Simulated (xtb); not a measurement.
# C2H12N2O2Si2 (SMILES CO[SiH](N)[SiH](N)OC): GFN2-xTB (ALPB thf, surface grid normal)

Wanted: a structure relaxation of C2H12N2O2Si2. 

The results are computed with xtb 6.7.1.

3 further runs of the same task are left out: 3 set aside as unsound or not needed.

## Step 1: The molecule

C2H12N2O2Si2: 20 atoms, total charge 0, spin state singlet. As SMILES, `CO[SiH](N)[SiH](N)OC`. The shape was relaxed beforehand at GFN2-xTB. This is one conformer, not always the lowest. The run starts from this shape.

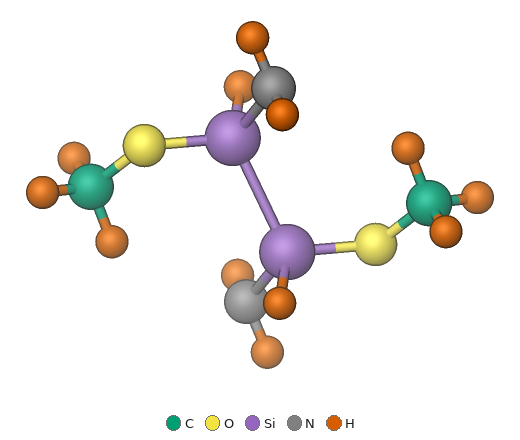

Viewed from a chosen angle; carbon teal, oxygen yellow, silicon purple, nitrogen grey, hydrogen orange.

## Step 2: A geometry optimisation at GFN2-xTB (ALPB thf, surface grid normal)

File input.inp:

```
$gbsa
   gbsagrid=normal
$end
```

File mol.coord:

```
$coord
      3.181372828069      4.585911770197      1.534306435106  c
      3.707359197597      2.055322824927      1.020111956595  o
      1.779555091560     -0.357347210167      1.168587738207  si
      3.368436817145     -2.954889152032     -0.017328788563  n
     -1.796883880123      0.359104655463     -1.156096648524  si
     -3.385727811186      2.956665494589      0.029819878247  n
     -3.724669088899     -2.053565379631     -1.007601969650  o
     -3.198701616632     -4.584173222162     -1.521777550900  c
      4.695251323768      5.731822794909      0.730303558123  h
      1.374208837828      5.148294264885      0.707400077492  h
      3.107994762650      4.902535382378      3.574851601738  h
      1.451649814415     -1.037894279428      3.859104205405  h
      5.018810230826     -3.415642175739      0.815983740613  h
      3.595714178154     -3.079100850204     -1.904636063749  h
     -1.468921911194      1.039632827463     -3.846594218459  h
     -5.036082327605      3.417437415557     -0.803511548191  h
     -3.613024069456      3.080877192761      1.917127153433  h
     -3.125342448474     -4.900815731604     -3.562322717532  h
     -1.391518729129     -5.146536819590     -0.694890090547  h
     -4.712580112330     -5.730065349613     -0.717736879394  h
$end
```

The run is started by

```sh
$ xtb mol.coord --gfn 2 --input input.inp --opt --alpb thf --parallel 1 > xtb.out 2> xtb.err
```

What it wrote:

```text
* xtb version 6.7.1
[...]
      * Solvation model:               ALPB
        Solvent                        thf
[...]
        Solvent mass                       7.2106E+01 g/mol
[...]
          :  # basis functions                  56          :
[...]
          :  # electrons                        50          :
[...]
          :  Hamiltonian                  GFN2-xTB          :
[...]
          :  net charge                          0          :
          :  unpaired electrons                  0          :
[...]
   *** convergence criteria satisfied after 11 iterations ***
[...]
   *** GEOMETRY OPTIMIZATION CONVERGED AFTER 7 ITERATIONS ***
[...]
   *** convergence criteria satisfied after 3 iterations ***
[...]
         ::                     SUMMARY                     ::
         :::::::::::::::::::::::::::::::::::::::::::::::::::::
         :: total energy             -27.964615808333 Eh    ::
         :: total w/o Gsasa/hb       -27.949109177141 Eh    ::
         :: gradient norm              0.000615113564 Eh/a0 ::
         :: HOMO-LUMO gap              4.667078990265 eV    ::
         ::.................................................::
         :: SCC energy               -28.236212281222 Eh    ::
         :: -> isotropic ES            0.094454727752 Eh    ::
         :: -> anisotropic ES          0.002748479840 Eh    ::
         :: -> anisotropic XC          0.004657843745 Eh    ::
         :: -> dispersion             -0.014598272047 Eh    ::
         :: -> Gsolv                  -0.017334091664 Eh    ::
         ::    -> Gelec               -0.001827460472 Eh    ::
         ::    -> Gsasa               -0.015030996608 Eh    ::
         ::    -> Ghb                 -0.005800450028 Eh    ::
         ::    -> Gshift               0.005324815444 Eh    ::
[...]
        25        2.0000           -0.3511512              -9.5553 (HOMO)
        26                         -0.1796392              -4.8882 (LUMO)
[...]
     #   Z          covCN         q      C6AA      α(0)
     1   6 c        3.677     0.027    20.344     6.462
     2   8 o        1.620    -0.394    20.757     6.149
     3  14 si       3.505     0.480   100.906    19.428
     4   7 n        2.541    -0.470    32.418     8.456
     5  14 si       3.505     0.480   100.906    19.428
     6   7 n        2.541    -0.470    32.418     8.456
     7   8 o        1.620    -0.394    20.757     6.149
     8   6 c        3.677     0.027    20.344     6.462
     9   1 h        0.924     0.057     2.235     2.338
    10   1 h        0.924     0.036     2.498     2.472
    11   1 h        0.924     0.038     2.481     2.463
    12   1 h        0.912    -0.124     6.487     3.984
    13   1 h        0.861     0.179     1.222     1.731
    14   1 h        0.861     0.172     1.262     1.760
[...]
     #   Z sym  total        # sym  WBO       # sym  WBO       # sym  WBO
 ---------------------------------------------------------------------------
     1   6 c    3.947 --     2 o    0.996    10 h    0.985    11 h    0.982
                             9 h    0.980
     2   8 o    2.236 --     3 si   1.132     1 c    0.996
     3  14 si   3.995 --     2 o    1.132     4 n    1.122    12 h    0.871
                             5 si   0.757
     4   7 n    3.141 --     3 si   1.122    14 h    0.958    13 h    0.955
     5  14 si   3.995 --     7 o    1.132     6 n    1.122    15 h    0.871
                             3 si   0.757
     6   7 n    3.141 --     5 si   1.122    17 h    0.958    16 h    0.955
     7   8 o    2.236 --     5 si   1.132     8 c    0.996
     8   6 c    3.947 --     7 o    0.996    19 h    0.985    18 h    0.982
                            20 h    0.980
     9   1 h    0.997 --     1 c    0.980
[...]
molecular dipole:
                 x           y           z       tot (Debye)
 q only:        0.000       0.000      -0.000
   full:       -0.000       0.000      -0.000       0.000
molecular quadrupole (traceless):
[...]
          | TOTAL ENERGY              -27.964615808333 Eh   |
          | GRADIENT NORM               0.000615113564 Eh/α |
          | HOMO-LUMO GAP               4.667078990265 eV   |
           -------------------------------------------------
[...]
```

Standard error:

```text
normal termination of xtb
```

Wall time 0.36 s (1 thread of Intel Xeon at 2.50GHz (Skylake/Cascade Lake), shared host).

Steps, from the record of the run:

```tsv
step	energy from the first frame kept (eV)
0	0.0000
1	-0.0032
2	-0.0039
3	-0.0042
4	-0.0044
5	-0.0047
6	-0.0048
```

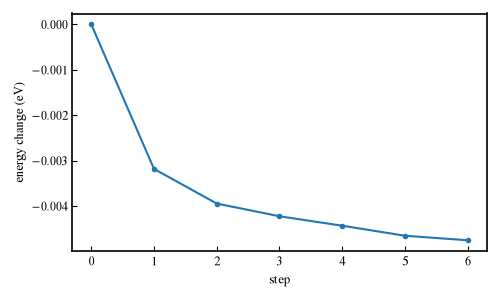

Energy along the run.

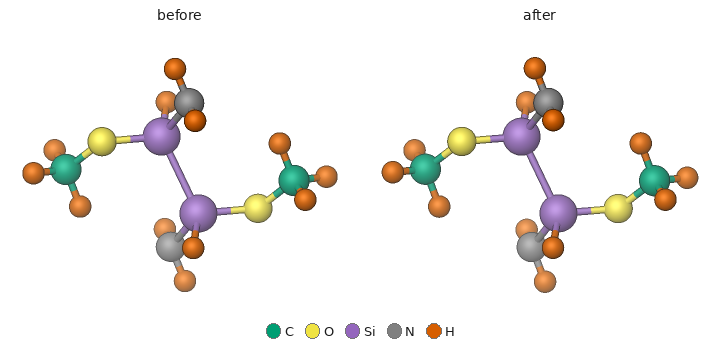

Before and after, at one scale.

After the run. Some bond lengths: C1–O2 1.398 Å, O2–Si3 1.638 Å, Si3–N4 1.726 Å, Si3–Si5 2.288 Å, Si5–N6 1.726 Å, Si5–O7 1.638 Å, O7–C8 1.398 Å, C1–H9 1.091 Å, C1–H10 1.093 Å, C1–H11 1.093 Å, Si3–H12 1.485 Å, N4–H13 1.008 Å, N4–H14 1.008 Å, Si5–H15 1.485 Å, N6–H16 1.008 Å, N6–H17 1.008 Å. Some angles: C1–O2–Si3 128.6°, O2–Si3–N4 107.0°, O2–Si3–Si5 111.7°, N4–Si3–Si5 110.9°, Si3–Si5–N6 110.9°, Si3–Si5–O7 111.7°, N6–Si5–O7 107.0°, Si5–O7–C8 128.6°, O2–C1–H9 108.0°, O2–C1–H10 110.8°.

## Step 3: Outcome

Level: GFN2-xTB (ALPB thf, surface grid normal).

| quantity | value |
| --- | --- |
| total energy at the end | -27.96462 Eh |
| dipole moment | 0.00 D |
| HOMO energy | -9.56 eV |
| LUMO energy | -4.89 eV |
| HOMO–LUMO gap | 4.67 eV |
| dispersion energy | -38.33 kJ/mol |
| solvent term in the energy | -45.5 kJ/mol |
| mean polarisability (D4 model) | 110.5 bohr³ |

In words: At the final geometry: Some bond lengths: C1–O2 1.398 Å, O2–Si3 1.638 Å, Si3–N4 1.726 Å, Si3–Si5 2.288 Å, Si5–N6 1.726 Å, Si5–O7 1.638 Å, O7–C8 1.398 Å, C1–H9 1.091 Å, C1–H10 1.093 Å, C1–H11 1.093 Å, Si3–H12 1.485 Å, N4–H13 1.008 Å, N4–H14 1.008 Å, Si5–H15 1.485 Å, N6–H16 1.008 Å, N6–H17 1.008 Å. Some angles: C1–O2–Si3 128.6°, O2–Si3–N4 107.0°, O2–Si3–Si5 111.7°, N4–Si3–Si5 110.9°, Si3–Si5–N6 110.9°, Si3–Si5–O7 111.7°, N6–Si5–O7 107.0°, Si5–O7–C8 128.6°, O2–C1–H9 108.0°, O2–C1–H10 110.8°. The optimisation took 7 steps and changed the energy by -0.005 eV. Mulliken charges run from -0.47 on N4 to +0.48 on Si3.
